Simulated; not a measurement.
**C2H6O2 (SMILES OCCO) at HSE06/6-31G(d) (spherical functions)**

Aim: the electronic atomisation energy of C2H6O2 at HSE06/6-31G* (spherical functions), from 4 runs. 

The results are computed with an electronic-structure code.

## 1. Starting point

The species is C2H6O2 (10 atoms), typed as a singlet with charge 0. As SMILES, `OCCO`. The shape is that of a PBE0-D4/def2-TZVP optimisation.

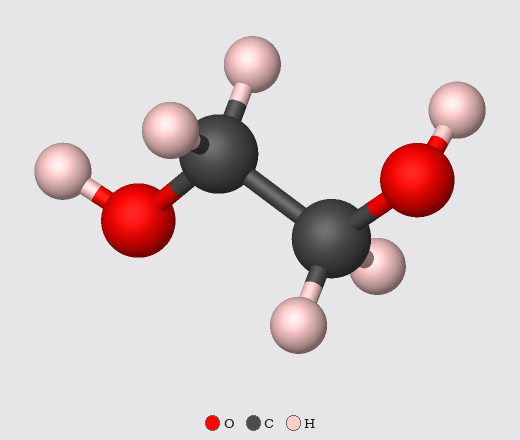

Viewed from a chosen angle; oxygen red, carbon dark grey, hydrogen pink.

## 2. The energy at HSE06/6-31G(d) (spherical functions)

The input, input.yaml:

```yaml
crystal:
  periodic: [false, false, false]
  atoms:
    - {symbol: O, position_ang: [-1.732000, 0.054800, -0.233100]}
    - {symbol: C, position_ang: [-0.380800, 0.456800, -0.281400]}
    - {symbol: C, position_ang: [0.425300, -0.548600, 0.513500]}
    - {symbol: O, position_ang: [1.797400, -0.224600, 0.528400]}
    - {symbol: H, position_ang: [-2.268700, 0.718300, -0.670600]}
    - {symbol: H, position_ang: [-0.233000, 1.454800, 0.151200]}
    - {symbol: H, position_ang: [-0.009800, 0.482600, -1.318200]}
    - {symbol: H, position_ang: [0.244000, -1.555600, 0.116200]}
    - {symbol: H, position_ang: [0.091100, -0.540900, 1.552900]}
    - {symbol: H, position_ang: [2.149700, -0.348800, -0.356200]}
basis:
  gaussian: {orbitals: 6-31G_st_-spherical.json}
hamiltonian: {xc: {name: HSE06}}
accuracy: high
output: {orbitals: {seedname: orbitals}}
```

The basis set 6-31G* is read from a file made from the Basis Set Exchange's data (not shown).

Started as:

```bash
$ dft run input.yaml --threads 1 --pin off --max-ram 3480MiB --events-out events.jsonl --progress --plain --runs-dir runs
```

The program printed:

```text
Warning: RAYON_NUM_THREADS=1 ignored (pool sized by the plan → 1); use --threads N
Functional definition: HSE06
  name "HSE06"
  parameter a = 0.25
  parameter omega = 0.11/bohr
  exchange = pbe_x - a*pbe_x_sr(omega) + a*exact_x_sr(omega)
  correlation = pbe_c
1646 factors; integrals over basis functions are off by at most 3.9e-9 eV
91 factors; integrals over basis functions are off by at most 9.1e-10 eV
mean field evaluation 1: about -6252.0294 eV, gradient 5.3e1 eV
mean field evaluation 2: about -6249.1067 eV, gradient 6.7e1 eV
mean field evaluation 4: about -6257.3109 eV, gradient 2.3e0 eV
mean field evaluation 8: about -6257.6202 eV, gradient 2.1e-1 eV
mean field evaluation 16: about -6257.6203 eV, gradient 8.4e-5 eV
mean field -6257.62027798 eV, -229.9633036483 hartree, gradient 6.6e-8 eV, S^2 0.000000; 0 other end points of the search recorded, 0 dependent functions left out
reference -6257.62028018 eV, -229.9633037293 hartree; 17, 17 occupied and 51, 51 virtual orbitals, 1646 factors
Total energy: -6257.62028018 eV, -229.9633037293 hartree
```

Run time: 6 s. Hardware: 1 thread of Arm Neoverse V1, shared host; peak memory 0.21 GiB.

## 3. The C atom

The input, job.yaml:

```yaml
crystal:
  periodic: [false, false, false]
  atoms:
    - {symbol: C, position_ang: [0.000000, 0.000000, 0.000000]}
basis:
  gaussian: {orbitals: 6-31G_st_-spherical.json}
magnetization: {spin_polarized: true, initial_magnetization: 2}
hamiltonian: {xc: hse06}
accuracy: high
```

The basis set 6-31G* is read from a file made from the Basis Set Exchange's data (not shown).

Run the same way, it converges to -37.79014 Eh (log not shown).

## 4. The H atom at the same level

The input, molecule.yaml:

```yaml
crystal:
  periodic: [false, false, false]
  atoms:
    - symbol: H
      position_ang: [0.000000, 0.000000, 0.000000]
basis:
  gaussian:
    orbitals: "6-31G*"
hamiltonian:
  xc: {name: HSE06}
accuracy: high
magnetization:
  spin_polarized: true
  initial_magnetization: 1
```

Run the same way, it converges to -0.49883 Eh (log not shown).

## 5. The O atom, same level

The input, molecule.yaml:

```yaml
crystal:
  periodic: [false, false, false]
  atoms:
    - {symbol: O, position_ang: [0.000000, 0.000000, 0.000000]}
basis:
  gaussian:
    orbitals: 6-31G_st_-spherical.json
magnetization:
  spin_polarized: true
  initial_magnetization: 2
hamiltonian:
  xc: {name: HSE06}
accuracy: high
```

The basis set 6-31G* is read from a file made from the Basis Set Exchange's data (not shown).

Run the same way, it converges to -74.98054 Eh (log not shown).

## 6. Outcome

At HSE06/6-31G* (spherical functions):

```
                     quantity          value
       molecule: total energy  -229.96330 Eh
        molecule: HOMO energy       -7.18 eV
        molecule: LUMO energy        1.78 eV
      molecule: HOMO–LUMO gap        8.96 eV
         C atom: total energy   -37.79014 Eh
                 C atom: ⟨S²⟩          2.002
         H atom: total energy    -0.49883 Eh
                 H atom: ⟨S²⟩          0.750
         O atom: total energy   -74.98054 Eh
                 O atom: ⟨S²⟩          2.002
electronic atomisation energy      38.884 eV
```

What this shows: Taking the molecule apart into free atoms costs 38.88 eV (897 kcal/mol), before zero-point energy and without spin-orbit coupling.
